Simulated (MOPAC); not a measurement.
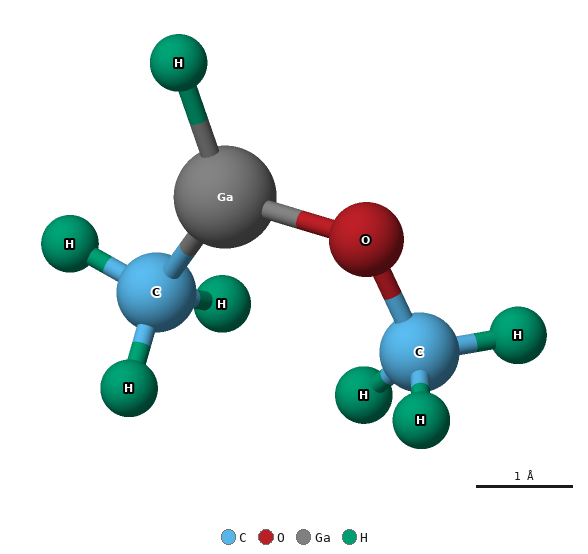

*The input geometry (ball-and-stick view, seen at a tilt). Sticks mark near contacts.*

Bond lengths as drawn: C–Ga 1.81 Å, C–H 1.09 to 1.10 Å, C–O 1.36 Å, Ga–H 1.61 Å and Ga–O 1.78 Å.

Frequency calculation of C2H7GaO (part 1 of 3)

The run: frequency calculation of C2H7GaO, SMILES C[O][GaH][CH3]. Method and program: PM3, closed shell (MOPAC 23.2.5).

The geometry was optimised with PM3.

Input (job.mop)
```
PM3 THERMO CHARGE=0 FORCE AUX(PRECISION=6) THREADS=1
PM3 frequencies

C -0.758968 1 1.502406 1 0.444730 1
O -0.567173 1 0.536456 1 1.389197 1
Ga 0.212731 1 -0.932900 1 0.756755 1
C 0.713919 1 -1.152712 1 -0.967115 1
H -0.214105 1 2.412492 1 0.733389 1
H -1.830832 1 1.734414 1 0.368861 1
H -0.396112 1 1.168833 1 -0.543999 1
H 0.343135 1 -1.931482 1 2.012939 1
H -0.135657 1 -1.097123 1 -1.655172 1
H 1.171779 1 -2.144581 1 -1.069453 1
H 1.447264 1 -0.404662 1 -1.284466 1
```

Launched with:
```bash
mopac job.mop
```

The program's output
```
MOPAC v23.2.5
PM3 CALCULATION RESULTS

 *  PM3        - The PM3 Hamiltonian to be used
 *
 *
 *
 *                 CHARGE ON SYSTEM = 0
 *
 *
 *
 *  FORCE      - FORCE CALCULATION SPECIFIED
 *  THREADS=1  - MULTI-THREADING NOT USED
 *  AUX        - OUTPUT AUXILIARY INFORMATION
 *  THERMO     - THERMODYNAMIC QUANTITIES TO BE CALCULATED
PM3 THERMO CHARGE=0 FORCE AUX(PRECISION=6) THREADS=1
 PM3 frequencies

   ATOM   CHEMICAL          X               Y               Z
  NUMBER   SYMBOL      (ANGSTROMS)     (ANGSTROMS)     (ANGSTROMS)

     1       C         -0.75896800  *   1.50240600  *   0.44473000  *
     2       O         -0.56717300  *   0.53645600  *   1.38919700  *
     3      Ga          0.21273100  *  -0.93290000  *   0.75675500  *
     4       C          0.71391900  *  -1.15271200  *  -0.96711500  *
     5       H         -0.21410500  *   2.41249200  *   0.73338900  *
     6       H         -1.83083200  *   1.73441400  *   0.36886100  *
     7       H         -0.39611200  *   1.16883300  *  -0.54399900  *
     8       H          0.34313500  *  -1.93148200  *   2.01293900  *
     9       H         -0.13565700  *  -1.09712300  *  -1.65517200  *
    10       H          1.17177900  *  -2.14458100  *  -1.06945300  *
    11       H          1.44726400  *  -0.40466200  *  -1.28446600  *

          CARTESIAN COORDINATES

    NO.       ATOM           X           Y           Z

     1         C         -0.7590      1.5024      0.4447
     2         O         -0.5672      0.5365      1.3892
     3        Ga          0.2127     -0.9329      0.7568
     4         C          0.7139     -1.1527     -0.9671
     5         H         -0.2141      2.4125      0.7334
     6         H         -1.8308      1.7344      0.3689
     7         H         -0.3961      1.1688     -0.5440
     8         H          0.3431     -1.9315      2.0129
     9         H         -0.1357     -1.0971     -1.6552
    10         H          1.1718     -2.1446     -1.0695
    11         H          1.4473     -0.4047     -1.2845

           Empirical Formula: C2 H7 O Ga  =    11 atoms

      MOLECULAR POINT GROUP   :   Cs

      RHF CALCULATION, NO. OF DOUBLY OCCUPIED LEVELS = 12

          HEAT OF FORMATION =     -18.024762 KCALS/MOLE

          CARTESIAN COORDINATE DERIVATIVES

   NUMBER  ATOM         X            Y            Z

     1       C      0.001080     0.001161     0.002403
     2       O     -0.001759    -0.000288     0.000926
     3      Ga     -0.000856    -0.001087    -0.000105
     4       C      0.000997     0.000588     0.000745
     5       H      0.002674     0.000080     0.001304
     6       H     -0.001644     0.000805    -0.000033
     7       H      0.000049    -0.001885    -0.003520
     8       H      0.000175    -0.000032    -0.001836
     9       H      0.001376     0.000676    -0.000363
    10       H      0.000896     0.000956     0.002923
    11       H     -0.002989    -0.000973    -0.002443

 DIPOLE           X         Y         Z       TOTAL
 POINT-CHG.     0.987     2.838     0.000     3.005
 HYBRID        -1.158     0.132    -0.001     1.166
 SUM           -0.171     2.971    -0.000     2.975

          GRADIENT NORM =   0.00873

          MOLECULAR WEIGHT =  116.81

          ROTATIONAL CONSTANTS IN CM(-1)

          A =    0.30926771   B =    0.12209368   C =    0.09053486

           PRINCIPAL MOMENTS OF INERTIA IN UNITS OF 10**(-40)*GRAM-CM**2

          A =       90.5130   B =      229.2727   C =      309.1931

          ORIENTATION OF MOLECULE IN FORCE CALCULATION

    NO.       ATOM         X         Y         Z

     1          C      -1.5862   -1.4012    0.0000
     2          O      -0.2217   -1.4012    0.0000
     3         Ga       0.4903    0.2298    0.0000
     4          C      -0.4768    1.7582    0.0001
     5          H      -1.9541   -1.9119    0.9013
     6          H      -1.9536   -1.9329   -0.8892
     7          H      -1.9834   -0.3704   -0.0122
     8          H       2.0851    0.0085   -0.0017
     9          H      -1.1118    1.8459   -0.8872
    10          H       0.2189    2.6066    0.0073
    11          H      -1.1230    1.8401    0.8798

    FIRST DERIVATIVES WILL BE USED IN THE CALCULATION OF SECOND DERIVATIVES

          ESTIMATED TIME TO COMPLETE CALCULATION =        0.26 SECONDS

    FOR POINT-GROUP Cs   THERE ARE   2 UNIQUE SYMMETRY FUNCTIONS.

 STEP:   1 TIME =     0.00 SECS, INTEGRAL =      0.00 TIME LEFT: 172799.99
 STEP:   2 TIME =     0.00 SECS, INTEGRAL =      0.01 TIME LEFT: 172799.99
 STEP:   3 TIME =     0.00 SECS, INTEGRAL =      0.01 TIME LEFT: 172799.98
 STEP:   4 TIME =     0.00 SECS, INTEGRAL =      0.02 TIME LEFT: 172799.98
 STEP:   5 TIME =     0.00 SECS, INTEGRAL =      0.02 TIME LEFT: 172799.98
 STEP:   6 TIME =     0.00 SECS, INTEGRAL =      0.02 TIME LEFT: 172799.98
 STEP:   7 TIME =     0.00 SECS, INTEGRAL =      0.02 TIME LEFT: 172799.97
 STEP:   8 TIME =     0.00 SECS, INTEGRAL =      0.03 TIME LEFT: 172799.97
 STEP:   9 TIME =     0.00 SECS, INTEGRAL =      0.03 TIME LEFT: 172799.96
 STEP:  10 TIME =     0.00 SECS, INTEGRAL =      0.04 TIME LEFT: 172799.96
 STEP:  11 TIME =     0.00 SECS, INTEGRAL =      0.04 TIME LEFT: 172799.96
 STEP:  12 TIME =     0.00 SECS, INTEGRAL =      0.04 TIME LEFT: 172799.96
 STEP:  13 TIME =     0.00 SECS, INTEGRAL =      0.04 TIME LEFT: 172799.96
 STEP:  14 TIME =     0.00 SECS, INTEGRAL =      0.04 TIME LEFT: 172799.96
 STEP:  15 TIME =     0.00 SECS, INTEGRAL =      0.04 TIME LEFT: 172799.96
 STEP:  16                       INTEGRAL =      0.04 TIME LEFT: 172799.96
 STEP:  17                       INTEGRAL =      0.04 TIME LEFT: 172799.96
 STEP:  18                       INTEGRAL =      0.04 TIME LEFT: 172799.96
 STEP:  19 TIME =     0.00 SECS, INTEGRAL =      0.04 TIME LEFT: 172799.95
 STEP:  20 TIME =     0.00 SECS, INTEGRAL =      0.05 TIME LEFT: 172799.95
 STEP:  21 TIME =     0.00 SECS, INTEGRAL =      0.05 TIME LEFT: 172799.95
 STEP:  22 TIME =     0.00 SECS, INTEGRAL =      0.05 TIME LEFT: 172799.94
 STEP:  23 TIME =     0.00 SECS, INTEGRAL =      0.06 TIME LEFT: 172799.94
 STEP:  24 TIME =     0.00 SECS, INTEGRAL =      0.06 TIME LEFT: 172799.93
 STEP:  25 TIME =     0.00 SECS, INTEGRAL =      0.07 TIME LEFT: 172799.93
 STEP:  26 TIME =     0.00 SECS, INTEGRAL =      0.07 TIME LEFT: 172799.93
 STEP:  27 TIME =     0.00 SECS, INTEGRAL =      0.07 TIME LEFT: 172799.92
 STEP:  28 TIME =     0.00 SECS, INTEGRAL =      0.08 TIME LEFT: 172799.92
 STEP:  29 TIME =     0.00 SECS, INTEGRAL =      0.08 TIME LEFT: 172799.91
 STEP:  30 TIME =     0.00 SECS, INTEGRAL =      0.09 TIME LEFT: 172799.91
 STEP:  31                       INTEGRAL =      0.09 TIME LEFT: 172799.91
 STEP:  32                       INTEGRAL =      0.09 TIME LEFT: 172799.91
 STEP:  33                       INTEGRAL =      0.09 TIME LEFT: 172799.91

(To convert to Hartree/Bohr^2, multiply by (10^(-21) x N x a0^2)/(4.184 x 627.51) =  0.0642)

           FORCE MATRIX IN MILLIDYNES/ANGSTROM

                  C  1       O  2      Ga  3       C  4       H  5       H  6
 ------------------------------------------------------------------------------
     C    1  15.044061
     O    2   6.755195  11.200703
    Ga    3   0.634860   6.621739  10.481470
     C    4   0.063735   0.094214   2.805051  12.027082
     H    5   4.562973   0.520723   0.037125   0.008594   5.179412
     H    6   4.562966   0.520263   0.037367   0.009328   0.509131   5.179412
     H    7   4.347081   0.488181   0.168017   0.033380   0.509959   0.509821
     H    8   0.070054   0.123178   3.067061   0.131054   0.013421   0.013586
     H    9   0.015099   0.020893   0.362183   4.819297   0.002533   0.003122
     H   10   0.029112   0.031128   0.372930   4.750704   0.004360   0.004462
     H   11   0.015032   0.020904   0.361029   4.822256   0.003034   0.002533

                  H  7       H  8       H  9       H 10       H 11
 ------------------------------------------------------------------
     H    7   5.006609
     H    8   0.010603   3.216743
     H    9   0.018240   0.033220   5.568353
     H   10   0.006980   0.020089   0.576440   5.469836
     H   11   0.018506   0.033433   0.610286   0.576614   5.568353

          HEAT OF FORMATION =     -18.024762 KCALS/MOLE

          ZERO POINT ENERGY      53.274 KCAL/MOL

           NORMAL COORDINATE ANALYSIS (Total motion = 1 Angstrom)

   Root No.       1         2         3         4         5         6         7         8

                 1 A"      2 A"      1 A'      3 A"      2 A'      4 A"      3 A'      4 A'

                  95.4     157.5     180.7     195.5     298.6     305.5     506.8     699.2

           1   -0.0000    0.0000    0.0315   -0.0000    0.0594    0.0000   -0.0229   -0.0151
           2    0.0000    0.0000   -0.0532    0.0000    0.1223    0.0000   -0.0105   -0.0119
           3   -0.0459    0.0234   -0.0000    0.0075    0.0000    0.0180   -0.0000    0.0000
           4   -0.0000   -0.0000    0.0321   -0.0000    0.0655   -0.0000   -0.0206   -0.0085
           5   -0.0000    0.0000   -0.0276    0.0000   -0.0548   -0.0000    0.0047   -0.0445
           6    0.1087   -0.0203    0.0000    0.0140   -0.0000   -0.0050    0.0000   -0.0000
           7    0.0000    0.0000   -0.0345    0.0000   -0.0232   -0.0000    0.0053    0.0252
           8   -0.0000    0.0000    0.0009   -0.0000   -0.0155   -0.0000   -0.0066   -0.0232
           9   -0.0248    0.0006    0.0000   -0.0023   -0.0000   -0.0151    0.0000   -0.0000
          10    0.0000   -0.0000    0.0894   -0.0000   -0.0208    0.0000    0.0069   -0.0914
          11    0.0000   -0.0000    0.0755   -0.0000   -0.0095    0.0000   -0.0091    0.1639
          12    0.0521   -0.0025   -0.0000   -0.0125    0.0000    0.0074   -0.0000    0.0000
          13   -0.1012    0.0279    0.0395   -0.0035   -0.0011    0.0278   -0.0090   -0.0418
          14    0.0261    0.0448   -0.0578   -0.2195    0.1681    0.0188   -0.0197    0.0036
          15   -0.0727    0.0608    0.0008   -0.1205    0.0006    0.0405    0.0005   -0.0014
          16    0.1011   -0.0279    0.0395    0.0034   -0.0011   -0.0278   -0.0089   -0.0418
          17   -0.0260   -0.0448   -0.0577    0.2196    0.1680   -0.0188   -0.0198    0.0036
          18   -0.0727    0.0608   -0.0008   -0.1205   -0.0005    0.0405   -0.0005    0.0014
          19   -0.0000    0.0000    0.0167    0.0000    0.1448    0.0000   -0.0381    0.0322
          20    0.0000    0.0000   -0.0572   -0.0000    0.1584    0.0000   -0.0181    0.0067
          21   -0.1226   -0.0185    0.0000    0.2626    0.0000    0.0101   -0.0000    0.0000
          22   -0.0000    0.0000   -0.0321    0.0000   -0.0038    0.0001    0.0922    0.0271
          23   -0.0000    0.0000    0.0027    0.0000    0.1106   -0.0000    0.6541    0.0185
          24   -0.0424   -0.0434    0.0000    0.0237   -0.0001    0.5845    0.0001   -0.0000
          25    0.0389    0.1883    0.0978    0.0468   -0.0165   -0.0243    0.0162   -0.0940
          26    0.0803    0.0902    0.1367    0.0167    0.0101    0.0813    0.0402    0.1412
          27    0.0323   -0.1318    0.0010   -0.0449   -0.0009    0.0384   -0.0003    0.0049
          28    0.0001   -0.0000    0.1765   -0.0000    0.0022    0.0000    0.0783   -0.1269
          29   -0.0000   -0.0000    0.0052   -0.0000   -0.0275   -0.0000   -0.0637    0.1852
          30    0.1595    0.2365    0.0001    0.0425   -0.0000    0.0684   -0.0001    0.0000
          31   -0.0388   -0.1884    0.0976   -0.0468   -0.0165    0.0244    0.0162   -0.0940
          32   -0.0802   -0.0902    0.1366   -0.0167    0.0101   -0.0813    0.0403    0.1412
          33    0.0323   -0.1318   -0.0012   -0.0449    0.0010    0.0384    0.0002   -0.0048

   Root No.       9        10        11        12        13        14        15        16

                 5 A"      5 A'      6 A'      6 A"      7 A'      8 A'      9 A'      7 A"

                 706.0     749.9     862.0    1032.4    1132.1    1252.1    1315.9    1356.7

           1   -0.0000   -0.0026    0.0521    0.0001    0.0285   -0.0397   -0.0035   -0.0000
           2    0.0000    0.0013    0.0374   -0.0001   -0.0576    0.0136   -0.0003    0.0000
           3    0.0016    0.0000   -0.0001   -0.0703    0.0001   -0.0000    0.0001   -0.0441
           4   -0.0000    0.0005    0.0085    0.0001    0.0019    0.0860    0.0003   -0.0000
           5    0.0000   -0.0103    0.1353   -0.0000    0.0625    0.0254   -0.0011    0.0000
           6   -0.0037   -0.0001    0.0000    0.0355   -0.0000   -0.0000    0.0000   -0.0002
           7    0.0000   -0.0065   -0.0123   -0.0000   -0.0041   -0.0016   -0.0000    0.0000
           8   -0.0000   -0.0008   -0.0415    0.0000   -0.0090   -0.0060    0.0004   -0.0000
           9    0.0089   -0.0000    0.0000    0.0006   -0.0000    0.0000   -0.0000    0.0000
          10    0.0000    0.0598   -0.0114   -0.0001   -0.0003    0.0002    0.0347    0.0000
          11    0.0000    0.0239    0.0290   -0.0000    0.0009    0.0011   -0.0603    0.0000
          12   -0.0660    0.0001   -0.0001   -0.0018    0.0001    0.0000    0.0000   -0.0021
          13   -0.0046   -0.0041    0.2252    0.3735   -0.2066   -0.2486    0.0078   -0.1176
          14   -0.0051    0.0031   -0.0555    0.0057    0.1088   -0.0533   -0.0049    0.2101
          15   -0.0031    0.0007    0.0127    0.0858    0.0032   -0.1046    0.0014    0.0563
          16    0.0046   -0.0042    0.2253   -0.3733   -0.2067   -0.2485    0.0077    0.1175
          17    0.0052    0.0032   -0.0556   -0.0059    0.1088   -0.0532   -0.0049   -0.2100
          18   -0.0031   -0.0006   -0.0129    0.0859   -0.0028    0.1046   -0.0013    0.0562
          19   -0.0000   -0.0042   -0.1415    0.0000    0.3471   -0.2731    0.0137    0.0000
          20    0.0000   -0.0003   -0.0410   -0.0001    0.0703   -0.0677    0.0050    0.0000
          21    0.0026    0.0001   -0.0001    0.0936    0.0002    0.0000    0.0000    0.4144
          22   -0.0000    0.0075   -0.0043   -0.0000   -0.0028    0.0003   -0.0047   -0.0000
          23   -0.0000    0.0831    0.0042    0.0001    0.0172   -0.0048    0.0034   -0.0000
          24   -0.0946   -0.0001    0.0001   -0.0192   -0.0002   -0.0000   -0.0001   -0.0016
          25   -0.1614    0.0113   -0.0169   -0.0028   -0.0015   -0.0054   -0.0828   -0.0055
          26    0.2912   -0.2204    0.0149    0.0037   -0.0044    0.0076    0.2659   -0.0091
          27    0.0968    0.0025    0.0032    0.0010   -0.0002    0.0047    0.0965    0.0026
          28    0.0001   -0.2615   -0.0392   -0.0001   -0.0112   -0.0024   -0.2339    0.0000
          29   -0.0000    0.2706    0.0480    0.0000    0.0091    0.0035    0.1831   -0.0000
          30    0.1139    0.0001   -0.0000    0.0030    0.0001    0.0001    0.0000    0.0214
          31    0.1615    0.0114   -0.0171    0.0027   -0.0013   -0.0054   -0.0827    0.0056
          32   -0.2912   -0.2205    0.0149   -0.0038   -0.0044    0.0076    0.2659    0.0091
          33    0.0967   -0.0023   -0.0034    0.0010    0.0006   -0.0047   -0.0964    0.0026

   Root No.      17        18        19        20        21        22        23        24

                10 A'      8 A"     11 A'     12 A'     13 A'     14 A'      9 A"     15 A'

                1379.6    1391.7    1408.5    1460.8    2341.3    2957.1    3006.8    3064.4

           1   -0.0267    0.0000   -0.0126    0.1325    0.0004    0.0083   -0.0000    0.0217
           2   -0.0403   -0.0000   -0.0034    0.0009   -0.0006   -0.0580    0.0000    0.0145
           3   -0.0001    0.0021    0.0000   -0.0001    0.0000   -0.0000   -0.0595    0.0001
           4    0.0241    0.0000    0.0078   -0.0684   -0.0015   -0.0001   -0.0000    0.0005
           5    0.0032   -0.0000    0.0016   -0.0148    0.0000    0.0003    0.0000    0.0001
           6    0.0000    0.0001   -0.0000   -0.0000   -0.0000    0.0001    0.0001    0.0001
           7    0.0003   -0.0000   -0.0004    0.0013   -0.0132    0.0001    0.0000   -0.0000
           8   -0.0007    0.0000   -0.0004    0.0023    0.0019    0.0000   -0.0000   -0.0000
           9    0.0000   -0.0003   -0.0000    0.0000   -0.0000    0.0000   -0.0000   -0.0000
          10    0.0023   -0.0000   -0.0353   -0.0023   -0.0005    0.0007    0.0000    0.0014
          11    0.0013   -0.0000   -0.0190   -0.0037   -0.0006    0.0000    0.0000    0.0007
          12   -0.0001   -0.0407    0.0000    0.0000    0.0000   -0.0001   -0.0001   -0.0002
          13    0.0454    0.0042    0.0139   -0.1537   -0.0024    0.0521   -0.1443   -0.1060
          14    0.2703   -0.0095    0.0124    0.0849   -0.0004    0.0483   -0.2273   -0.1757
          15    0.1941   -0.0031    0.0173   -0.0444   -0.0004   -0.1310    0.3671    0.3149
          16    0.0455   -0.0042    0.0139   -0.1537   -0.0024    0.0523    0.1444   -0.1060
          17    0.2703    0.0093    0.0124    0.0849   -0.0003    0.0482    0.2273   -0.1758
          18   -0.1942   -0.0030   -0.0172    0.0443    0.0004    0.1310    0.3671   -0.3146
          19   -0.1701    0.0000    0.0044   -0.2847    0.0028   -0.2091   -0.0000   -0.0514
          20   -0.0689   -0.0000    0.0034   -0.1284   -0.0013    0.5906    0.0000    0.1820
          21   -0.0001   -0.0214    0.0000   -0.0000    0.0000   -0.0001   -0.0266   -0.0000
          22    0.0014   -0.0000    0.0007   -0.0011    0.9507    0.0014   -0.0000   -0.0000
          23   -0.0030    0.0000    0.0010    0.0050   -0.1262    0.0010   -0.0000    0.0001
          24    0.0001    0.0021   -0.0000    0.0000   -0.0002    0.0001   -0.0003    0.0001
          25   -0.0218   -0.1200    0.2857    0.0288   -0.0033   -0.0031    0.0009   -0.0043
          26   -0.0014   -0.2167    0.0763    0.0213    0.0061   -0.0005   -0.0003    0.0005
          27    0.0162    0.0490   -0.2074   -0.0192    0.0007   -0.0042    0.0012   -0.0070
          28    0.0092    0.0000   -0.1311   -0.0232   -0.0027   -0.0030    0.0000   -0.0093
          29   -0.0059   -0.0000    0.0889    0.0185    0.0005   -0.0021   -0.0000   -0.0117
          30    0.0000    0.4068    0.0001    0.0001    0.0000   -0.0001   -0.0000   -0.0003
          31   -0.0218    0.1200    0.2857    0.0288   -0.0033   -0.0032   -0.0008   -0.0044
          32   -0.0013    0.2167    0.0763    0.0212    0.0060   -0.0004    0.0003    0.0006
          33   -0.0163    0.0489    0.2075    0.0193   -0.0007    0.0039    0.0012    0.0065

   Root No.      25        26        27

                16 A'     10 A"     17 A'

                3097.3    3110.7    3201.4
```

Cost: the MOPAC run behind this (11 atoms in its input) took 0.16 s of wall time on one thread of Arm Neoverse V2. The host was shared with other jobs, which can slow a run.
